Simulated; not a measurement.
```json
{"atom": "C", "x (Å)": "0.0000", "y (Å)": "0.0000", "z (Å)": "-0.4667"}
{"atom": "C", "x (Å)": "0.0000", "y (Å)": "0.0000", "z (Å)": "-1.6838"}
{"atom": "F", "x (Å)": "0.0000", "y (Å)": "0.0000", "z (Å)": "3.4012"}
{"atom": "In", "x (Å)": "0.0000", "y (Å)": "0.0000", "z (Å)": "1.5153"}
{"atom": "H", "x (Å)": "0.0000", "y (Å)": "0.0000", "z (Å)": "-2.7659"}
```

Geometry: B3LYP-D3(BJ)/def2-SVP; core potentials replace the inner electrons of In.

Level of theory: isolated molecule in a Gaussian basis; Kohn-Sham density functional theory, functional PBE0.

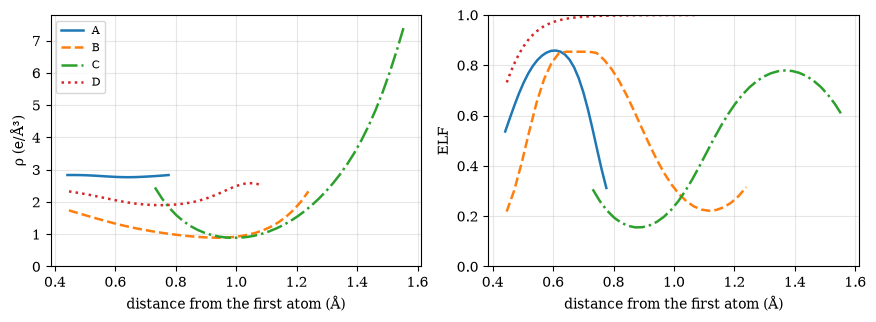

C2HFIn (SMILES C#[C][In+][F]) (charge +1). Electron density and ELF along straight lines between neighbouring atoms. The curves leave out the atomic cores.

Which curve belongs to which contact (C–C, C–H, C–In and In–F)? The first atom named is at distance zero.

Answer. Curve A: C–C (1.22 Å): the density is about 2.8 e/Å³ at the midpoint; the ELF peaks at about 0.85 between the atoms (a multiple bond). Curve B: C–In (1.98 Å): ρ at the midpoint is about 0.92 e/Å³; the ELF peaks at about 0.85 in the valence shell of C, 0.6 Å from its nucleus, and is about 0.35 at the midpoint. Curve C: In–F (1.89 Å): ρ at the midpoint is about 0.93 e/Å³; the ELF peaks at about 0.80 in the valence shell of F, 0.5 Å from its nucleus, and drops to about 0.15 between the two atoms. Curve D: C–H (1.08 Å): ρ is about 2.2 e/Å³ halfway; the ELF climbs to about 1 towards the hydrogen, as it does in any bond to H; a covalent bond by its length.

Time and hardware: the run behind this (5 atoms in its input) took 16 s (wall time) on one thread of AMD EPYC (Zen 3). The command was `dft run input.yaml --threads 1 --pin off --max-ram 2610MiB --events-out events.jsonl --progress --plain --runs-dir runs`. The host was shared with other jobs. The program was a development build.
